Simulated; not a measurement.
## Run report: PtSe2, geometry relaxation (part 1 of 2)

The run: geometry relaxation of PtSe2 (slab, 6 atoms in the cell). Method and program: DFT PBE+D3(BJ), scalar-relativistic, plane waves, PAW, no spin polarisation.

The input holds or restrains some coordinates. Figures and captions count atoms from 1; the log counts them from 0 in places.

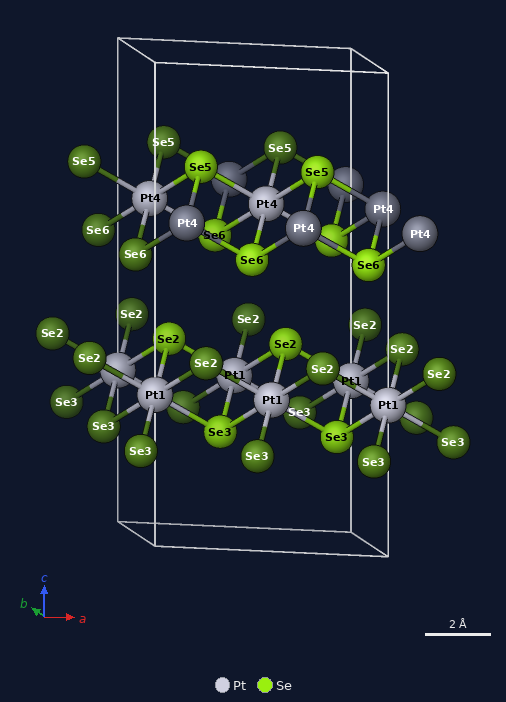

Fig. 1: The structure as given in the input (ball-and-stick view of the 2 × 1 repeat of the cell, with the vacuum cut short, seen slightly off an axis; neighbours outside the cell are drawn fainter; atoms are numbered from 1 in the order of the input). Near neighbours in the crystal (not all of them lie inside the picture): Pt has 6 Se at 2.51 to 2.52 Å; Se has 3 Pt at 2.51 to 2.52 Å.

**Summary**

| quantity | value |
| --- | --- |
| outcome | converged under the restraints of the input |
| electrons treated | 100 |
| free energy | −46926.8122 eV |
| work function, top face | 4.81 eV |
| work function, bottom face | 4.81 eV |
| Fermi energy | 3.217 eV |
| gap on the k-point mesh | 0.65 eV |
| final volume | 271.22 Å³ |
| work function (upper face) | 4.81 eV |
| largest force (length of the vector) at the end, held atoms and coordinates included | 0.055 eV/Å |
| hardware | 1 thread of AMD EPYC (Zen 3), 32 GiB of memory available, shared host |
| wall time | 3.7 min |
| peak memory | 0.81 GiB |

**Notes**

Spin–orbit coupling is left out, which matters for Pt.

**Input**
```yaml
crystal:
  lattice:
    - [3.7061793896, 0.0, 0.0]
    - [-1.8530896948, 3.2096455023, 0.0]
    - [0.0, 0.0, 22.8002038016]
  atoms:
    - { symbol: Pt, position: [0.0, 0.0, 0.2556263904] }
    - { symbol: Se, position: [0.3333333333, 0.6666666667, 0.3134454749] }
    - { symbol: Se, position: [0.6666666667, 0.3333333333, 0.1973666569] }
    - { symbol: Pt, position: [0.1666666667, 0.6666666667, 0.5082461487] }
    - { symbol: Se, position: [0.5, 1.3333333333, 0.5665028891] }
    - { symbol: Se, position: [0.8333333333, 1.0, 0.4504215621] }
basis:
  ecutwfc: 420
kpoints:
  mp_grid: { grid: [9, 9, 1] }
hamiltonian:
  xc: pbe
  dispersion: d3bj
scf:
  occupations: { method: gaussian, width: 0.05 }
output:
  forces: true
  eigenvalues: true
relax:
  adjacent_minimum: "off"
  f_tol: 0.003
  max_steps: 20
  constraints: [{ site: 2 }, { sites: [0, 1, 3, 4, 5], fix: xy }]
efield:
  axis: 3
  dipole_correction: true
  ramp_width: 0.04
```

Launch command:
```bash
dft run input.yaml --threads 1 --pin off --max-ram 3072MiB --backend cpu --events-out ev --progress --plain --runs-dir out
```

**The program's output**
```
Engine: dft, x86_64-unknown-linux-gnu
Pseudopotentials: kind: paw
Pseudopotential: Pt, paw, valence charge 18, recommended cutoff 420 eV (normal), Pt.paw
Pseudopotential: Se, paw, valence charge 16, recommended cutoff 420 eV (normal), Se.paw
Functional definition: PBE
  parameter kappa = 0.804
  parameter beta = 0.06672455060314922
  exchange = pbe_x(kappa = kappa, mu = beta*pi^2/3)
  correlation = pbe_c(beta = beta)
Crystal: 6 atoms, lattice volume = 271.220 Å³
Basis set: ecut = 420 eV, 5357 PW (Γ), exchange–correlation on 50×50×320 points (8 copies of the dense FFT grid, shifted against one another)
Bands: 60, of which v1, the nominal top of the filled ones, is band 50 counted from 1 (49 counted from 0)
Symmetry: 1 space group operations
k-points: 41 of 81 (time reversal used)
Non-local potential: Pt, projectors of the file, l = 0: 3, l = 1: 2, l = 2: 2, l = 3: 1
Non-local potential: Se, projectors of the file, l = 0: 2, l = 1: 2, l = 2: 3, l = 3: 1
PAW form: soft (Blöchl's): semilocal exchange-correlation on the pseudo side does not see the compensation charge
PAW one-centre angular grid: Pt, 590 points (default); XC on 64 Gauss nodes
PAW one-centre angular grid: Se, 590 points (default); XC on 64 Gauss nodes
Initial density: superposition of atomic densities (neutral atoms: chi_scale 0, normalization atom), corrected by the library's trained network
Initial wavefunctions: pseudopotential atomic-orbital guess
Functional: x = pbe(κ = 0.804, μ = 0.2195149727645171), c = pbe(β = 0.06672455060314922)
SCF iter   1: F=—  HF=-46926.810769 eV  |F-HF|=—  |Δ(HF+E_count)|=         —  Δρ=2.15e-3  dr2=3.87e-2  ethr=1.77e-3  p=0.000 e·Å  D=7.23e-7 V/Å  ΔV_dip=-0.00 eV  dr2_dipole=6.88e-8  V_vac-E_F(+/−)=4.80/4.80 eV  ⟨swp⟩=7.8  Hψ=9793  notcnv=0  defer=24
efield: sawtooth ramp at fractional position 0.8619 (placed from the atoms, in the widest stretch of the axis that holds none; the zero of the levels goes with the place), width 0.0400; the density the first Hamiltonian is built on has a dipole p = 0.000 e·Å; the dipole correction subtracts the counter field D = 7.23e-7 V/Å, which shifts the + side's vacuum level by -0.00 eV against the − side's; the planar-averaged density in the ramp window peaks in size at 2.2e-5 e/Å³
preconditioner: auto → Resta (q_TF=auto, 2.310 Å⁻¹)  ε∞=3.5  [insulator: Δε(μ)=0.755 eV  Ē_g=9.522 eV  σ=0.050 eV  W_gap=1.00  n_scr=70 (ndim 8)  ℏωp=15.0 eV  f_vac=0.512  D(μ)=0.00/eV (n_scr^D=0)  ε∞_Penn≈3.5  vacuum switching on, ρ_ref=6.6e-3 e/Å³]
SCF iter   2: F=—  HF=-46926.810075 eV  |F-HF|=—  |Δ(HF+E_count)|=   6.93e-4  Δρ=1.64e-3  dr2=4.00e-2  ethr=3.87e-5  p=0.000 e·Å  D=4.97e-5 V/Å  ΔV_dip=-0.00 eV  dr2_dipole=3.70e-7  V_vac-E_F(+/−)=4.91/4.92 eV  ⟨swp⟩=2.0  Hψ=3788  notcnv=0  defer=245
SCF iter   3: F=—  HF=-46926.807130 eV  |F-HF|=—  |Δ(HF+E_count)|=   2.95e-3  Δρ=6.41e-4  dr2=2.50e-3  ethr=3.87e-5  p=-0.000 e·Å  D=-5.90e-6 V/Å  ΔV_dip=0.00 eV  dr2_dipole=3.45e-8  V_vac-E_F(+/−)=4.84/4.84 eV  ⟨swp⟩=2.0  Hψ=2635  notcnv=0  defer=245
SCF iter   4: F=—  HF=-46926.807409 eV  |F-HF|=—  |Δ(HF+E_count)|=   2.79e-4  Δρ=4.66e-4  dr2=9.60e-4  ethr=2.50e-6  p=0.000 e·Å  D=2.91e-5 V/Å  ΔV_dip=-0.00 eV  dr2_dipole=1.68e-7  V_vac-E_F(+/−)=4.84/4.85 eV  ⟨swp⟩=2.0  Hψ=2997  notcnv=0  defer=245
SCF iter   5: F=—  HF=-46926.807338 eV  |F-HF|=—  |Δ(HF+E_count)|=   7.12e-5  Δρ=8.45e-5  dr2=2.22e-5  ethr=9.60e-7  p=-0.000 e·Å  D=-1.77e-5 V/Å  ΔV_dip=0.00 eV  dr2_dipole=8.99e-8  V_vac-E_F(+/−)=4.84/4.84 eV  ⟨swp⟩=2.0  Hψ=2969  notcnv=0  defer=245
SCF iter   6: F=—  HF=-46926.807410 eV  |F-HF|=—  |Δ(HF+E_count)|=   7.22e-5  Δρ=3.81e-5  dr2=7.18e-6  ethr=2.22e-8  p=0.000 e·Å  D=8.60e-5 V/Å  ΔV_dip=-0.00 eV  dr2_dipole=1.57e-6  V_vac-E_F(+/−)=4.84/4.85 eV  ⟨swp⟩=2.1  Hψ=3121  notcnv=0  defer=245
SCF iter   7: F=—  HF=-46926.807417 eV  |F-HF|=—  |Δ(HF+E_count)|=   6.89e-6  Δρ=3.10e-5  dr2=1.86e-5  ethr=7.18e-9  p=-0.000 e·Å  D=-2.15e-4 V/Å  ΔV_dip=0.00 eV  dr2_dipole=1.05e-5  V_vac-E_F(+/−)=4.85/4.84 eV  ⟨swp⟩=2.0  Hψ=3117  notcnv=0  defer=245  recentre
SCF iter   8: F=—  HF=-46926.807415 eV  |F-HF|=—  |Δ(HF+E_count)|=   1.61e-6  Δρ=1.32e-5  dr2=6.72e-7  ethr=7.18e-9  p=0.000 e·Å  D=2.12e-5 V/Å  ΔV_dip=-0.00 eV  dr2_dipole=8.19e-8  V_vac-E_F(+/−)=4.85/4.85 eV  ⟨swp⟩=2.0  Hψ=2720  notcnv=0  defer=245
iter 9 did not close the SCF: its close was put off until two iterations running show no level that it waits for move by more than its bar (scf_convergence_deferred on its scf_iter line)
SCF iter   9: F=-46926.807416 eV  HF=-46926.807416 eV  |F-HF|=3.07e-8  |Δ(HF+E_count)|=   6.27e-7  Δρ=3.86e-6  dr2=6.88e-8  ethr=2.25e-10  p=0.000 e·Å  D=1.55e-6 V/Å  ΔV_dip=-0.00 eV  dr2_dipole=3.19e-10  V_vac-E_F(+/−)=4.85/4.85 eV  ⟨swp⟩=14.0  Hψ=11544  notcnv=0
iter 10 did not close the SCF: its close was put off until two iterations running show no level that it waits for move by more than its bar (scf_convergence_deferred on its scf_iter line)
SCF iter  10: F=-46926.807416 eV  HF=-46926.807416 eV  |F-HF|=1.01e-8  |Δ(HF+E_count)|=   3.67e-9  Δρ=1.18e-6  dr2=3.34e-9  ethr=6.88e-11  p=0.000 e·Å  D=2.39e-6 V/Å  ΔV_dip=-0.00 eV  dr2_dipole=1.53e-11  V_vac-E_F(+/−)=4.85/4.85 eV  ⟨swp⟩=4.0  Hψ=8476  notcnv=0
SCF iter  11: F=-46926.807416 eV  HF=-46926.807416 eV  |F-HF|=6.55e-11  |Δ(HF+E_count)|=   1.13e-8  Δρ=3.46e-7  dr2=3.89e-10  ethr=3.34e-12  p=0.000 e·Å  D=2.29e-6 V/Å  ΔV_dip=-0.00 eV  dr2_dipole=6.54e-12  V_vac-E_F(+/−)=4.85/4.85 eV  ⟨swp⟩=3.2  Hψ=7366  notcnv=0
SCF 1 converged in 11 iterations: F = -46926.807416 eV  dr2 = 3.89e-10
  greatest PAW one-centre occupation: 1.000 electrons in one spin orbital (limit 2), on the Pt atom at site 0 (counted from 0), in its partial waves of l = 0
relax step   1: F+E_penalty+E_count = -46926.80741575 eV  Δ(F+E_penalty+E_count) = +0.000e0 eV  max|allowed force component| = 6.272e-2 eV/Å  Δτ_max = 0.0000 Å  (11 SCF iters, dr2 threshold 2.25e-7 eV, accepted)
Initial density: handed on by an earlier stage of this run
Initial wavefunctions: those handed on with the density
iter 1 solved again at ethr=1.84e-4 eV; its pass at ethr=3.10e-3 eV (dr2=1.84e-1 eV) is discarded
SCF iter   1: F=—  HF=-46926.812948 eV  |F-HF|=—  |Δ(HF+E_count)|=         —  Δρ=1.74e-2  dr2=1.84e-1  ethr=1.84e-4  p=-0.000 e·Å  D=-1.07e-5 V/Å  ΔV_dip=0.00 eV  dr2_dipole=4.14e-4  V_vac-E_F(+/−)=4.78/4.78 eV  ⟨swp⟩=1.9  Hψ=8693  notcnv=0  defer=245
efield: sawtooth ramp at fractional position 0.8619 (handed on by an earlier solve), width 0.0400; the density the first Hamiltonian is built on has a dipole p = -0.000 e·Å; the dipole correction subtracts the counter field D = -1.07e-5 V/Å, which shifts the + side's vacuum level by +0.00 eV against the − side's; the planar-averaged density in the ramp window peaks in size at 1.5e-5 e/Å³
preconditioner: auto → Resta (q_TF=auto, 2.310 Å⁻¹)  ε∞=3.5  [insulator: Δε(μ)=0.591 eV  Ē_g=9.533 eV  σ=0.050 eV  W_gap=1.00  n_scr=70 (ndim 8)  ℏωp=15.0 eV  f_vac=0.518  D(μ)=0.00/eV (n_scr^D=0)  ε∞_Penn≈3.5  vacuum switching on, ρ_ref=6.6e-3 e/Å³]
SCF iter   2: F=—  HF=-46926.806539 eV  |F-HF|=—  |Δ(HF+E_count)|=   6.41e-3  Δρ=8.89e-3  dr2=5.02e-2  ethr=1.84e-4  p=0.005 e·Å  D=3.26e-3 V/Å  ΔV_dip=-0.07 eV  dr2_dipole=1.80e-3  V_vac-E_F(+/−)=4.76/4.84 eV  ⟨swp⟩=2.0  Hψ=2988  notcnv=0  defer=245
SCF iter   3: F=—  HF=-46926.822600 eV  |F-HF|=—  |Δ(HF+E_count)|=   1.61e-2  Δρ=3.48e-3  dr2=1.38e-1  ethr=5.02e-5  p=-0.020 e·Å  D=-1.34e-2 V/Å  ΔV_dip=0.30 eV  dr2_dipole=5.70e-2  V_vac-E_F(+/−)=4.90/4.59 eV  ⟨swp⟩=2.0  Hψ=4223  notcnv=0  defer=245  recentre
SCF iter   4: F=—  HF=-46926.809734 eV  |F-HF|=—  |Δ(HF+E_count)|=   1.29e-2  Δρ=9.33e-4  dr2=7.23e-3  ethr=5.02e-5  p=0.007 e·Å  D=4.74e-3 V/Å  ΔV_dip=-0.11 eV  dr2_dipole=3.81e-3  V_vac-E_F(+/−)=4.73/4.84 eV  ⟨swp⟩=2.0  Hψ=3174  notcnv=0  defer=246
SCF iter   5: F=—  HF=-46926.809128 eV  |F-HF|=—  |Δ(HF+E_count)|=   6.06e-4  Δρ=4.07e-4  dr2=4.86e-4  ethr=7.23e-6  p=0.000 e·Å  D=2.97e-4 V/Å  ΔV_dip=-0.01 eV  dr2_dipole=3.25e-5  V_vac-E_F(+/−)=4.78/4.79 eV  ⟨swp⟩=1.9  Hψ=2720  notcnv=0  defer=246
SCF iter   6: F=—  HF=-46926.809181 eV  |F-HF|=—  |Δ(HF+E_count)|=   5.33e-5  Δρ=1.83e-4  dr2=5.16e-4  ethr=4.86e-7  p=0.001 e·Å  D=5.74e-4 V/Å  ΔV_dip=-0.01 eV  dr2_dipole=1.20e-5  V_vac-E_F(+/−)=4.77/4.79 eV  ⟨swp⟩=2.0  Hψ=3060  notcnv=0  defer=246
SCF iter   7: F=—  HF=-46926.809145 eV  |F-HF|=—  |Δ(HF+E_count)|=   3.61e-5  Δρ=9.19e-5  dr2=1.49e-5  ethr=4.86e-7  p=0.001 e·Å  D=3.70e-4 V/Å  ΔV_dip=-0.01 eV  dr2_dipole=3.03e-7  V_vac-E_F(+/−)=4.78/4.79 eV  ⟨swp⟩=2.0  Hψ=2451  notcnv=0  defer=246
SCF iter   8: F=—  HF=-46926.809226 eV  |F-HF|=—  |Δ(HF+E_count)|=   8.09e-5  Δρ=3.86e-5  dr2=7.05e-6  ethr=1.49e-8  p=0.000 e·Å  D=1.84e-4 V/Å  ΔV_dip=-0.00 eV  dr2_dipole=2.83e-8  V_vac-E_F(+/−)=4.79/4.79 eV  ⟨swp⟩=2.0  Hψ=3111  notcnv=0  defer=246
SCF iter   9: F=—  HF=-46926.809226 eV  |F-HF|=—  |Δ(HF+E_count)|=   2.65e-7  Δρ=1.36e-5  dr2=7.57e-7  ethr=7.05e-9  p=0.000 e·Å  D=1.50e-4 V/Å  ΔV_dip=-0.00 eV  dr2_dipole=4.05e-10  V_vac-E_F(+/−)=4.79/4.79 eV  ⟨swp⟩=2.0  Hψ=2951  notcnv=0  defer=246
SCF iter  10: F=-46926.809227 eV  HF=-46926.809227 eV  |F-HF|=1.05e-7  |Δ(HF+E_count)|=   3.54e-7  Δρ=5.57e-6  dr2=6.60e-8  ethr=2.46e-10  p=0.000 e·Å  D=1.24e-4 V/Å  ΔV_dip=-0.00 eV  dr2_dipole=1.94e-9  V_vac-E_F(+/−)=4.79/4.79 eV  ⟨swp⟩=13.5  Hψ=11049  notcnv=0
SCF 2 converged in 10 iterations: F = -46926.809227 eV  dr2 = 6.60e-8
  greatest PAW one-centre occupation: 1.000 electrons in one spin orbital (limit 2), on the Pt atom at site 3 (counted from 0), in its partial waves of l = 0
relax step   2: F+E_penalty+E_count = -46926.80922666 eV  Δ(F+E_penalty+E_count) = -1.811e-3 eV  max|allowed force component| = 1.490e-1 eV/Å  Δτ_max = 0.1949 Å  (10 SCF iters, dr2 threshold 2.46e-7 eV, accepted)
SCF iter   1: F=—  HF=-46926.812077 eV  |F-HF|=—  |Δ(HF+E_count)|=         —  Δρ=2.32e-3  dr2=3.33e-3  ethr=3.56e-5  p=0.000 e·Å  D=1.22e-4 V/Å  ΔV_dip=-0.00 eV  dr2_dipole=1.48e-5  V_vac-E_F(+/−)=4.79/4.80 eV  ⟨swp⟩=2.1  Hψ=4240  notcnv=0  defer=246
efield: sawtooth ramp at fractional position 0.8619 (handed on by an earlier solve), width 0.0400; the density the first Hamiltonian is built on has a dipole p = 0.000 e·Å; the dipole correction subtracts the counter field D = 1.22e-4 V/Å, which shifts the + side's vacuum level by -0.00 eV against the − side's; the planar-averaged density in the ramp window peaks in size at 2.1e-5 e/Å³
preconditioner: auto → Resta (q_TF=auto, 2.310 Å⁻¹)  ε∞=3.4  [insulator: Δε(μ)=0.628 eV  Ē_g=9.560 eV  σ=0.050 eV  W_gap=1.00  n_scr=70 (ndim 8)  ℏωp=15.0 eV  f_vac=0.518  D(μ)=0.00/eV (n_scr^D=0)  ε∞_Penn≈3.4  vacuum switching on, ρ_ref=6.6e-3 e/Å³]
SCF iter   2: F=—  HF=-46926.811871 eV  |F-HF|=—  |Δ(HF+E_count)|=   2.06e-4  Δρ=1.21e-3  dr2=9.29e-4  ethr=3.33e-6  p=-0.001 e·Å  D=-5.17e-4 V/Å  ΔV_dip=0.01 eV  dr2_dipole=3.12e-5  V_vac-E_F(+/−)=4.80/4.79 eV  ⟨swp⟩=2.0  Hψ=3282  notcnv=0  defer=246
SCF iter   3: F=—  HF=-46926.812194 eV  |F-HF|=—  |Δ(HF+E_count)|=   3.23e-4  Δρ=4.32e-4  dr2=2.53e-3  ethr=9.29e-7  p=0.003 e·Å  D=1.89e-3 V/Å  ΔV_dip=-0.04 eV  dr2_dipole=9.59e-4  V_vac-E_F(+/−)=4.78/4.82 eV  ⟨swp⟩=2.0  Hψ=4018  notcnv=0  defer=246
SCF iter   4: F=—  HF=-46926.811968 eV  |F-HF|=—  |Δ(HF+E_count)|=   2.26e-4  Δρ=1.51e-4  dr2=2.71e-4  ethr=9.29e-7  p=-0.001 e·Å  D=-7.87e-4 V/Å  ΔV_dip=0.02 eV  dr2_dipole=1.27e-4  V_vac-E_F(+/−)=4.81/4.79 eV  ⟨swp⟩=2.0  Hψ=2812  notcnv=0  defer=246
SCF iter   5: F=—  HF=-46926.811938 eV  |F-HF|=—  |Δ(HF+E_count)|=   2.98e-5  Δρ=4.34e-5  dr2=9.31e-6  ethr=2.71e-7  p=-0.000 e·Å  D=-5.30e-5 V/Å  ΔV_dip=0.00 eV  dr2_dipole=2.30e-8  V_vac-E_F(+/−)=4.80/4.80 eV  ⟨swp⟩=2.0  Hψ=2461  notcnv=0  defer=246
SCF iter   6: F=—  HF=-46926.811939 eV  |F-HF|=—  |Δ(HF+E_count)|=   1.65e-6  Δρ=3.23e-5  dr2=1.70e-5  ethr=9.31e-9  p=-0.000 e·Å  D=-9.26e-5 V/Å  ΔV_dip=0.00 eV  dr2_dipole=6.90e-7  V_vac-E_F(+/−)=4.80/4.80 eV  ⟨swp⟩=2.0  Hψ=3079  notcnv=0  defer=246
SCF iter   7: F=-46926.811938 eV  HF=-46926.811938 eV  |F-HF|=1.18e-7  |Δ(HF+E_count)|=   1.21e-6  Δρ=8.26e-6  dr2=2.03e-7  ethr=1.39e-9  p=-0.000 e·Å  D=-3.27e-5 V/Å  ΔV_dip=0.00 eV  dr2_dipole=2.57e-9  V_vac-E_F(+/−)=4.80/4.80 eV  ⟨swp⟩=12.1  Hψ=10850  notcnv=0
SCF 3 converged in 7 iterations: F = -46926.811938 eV  dr2 = 2.03e-7
relax step   3: F+E_penalty+E_count = -46926.81193832 eV  Δ(F+E_penalty+E_count) = -2.712e-3 eV  max|allowed force component| = 8.652e-3 eV/Å  Δτ_max = 0.0281 Å  (7 SCF iters, dr2 threshold 1.39e-6 eV, accepted)
```
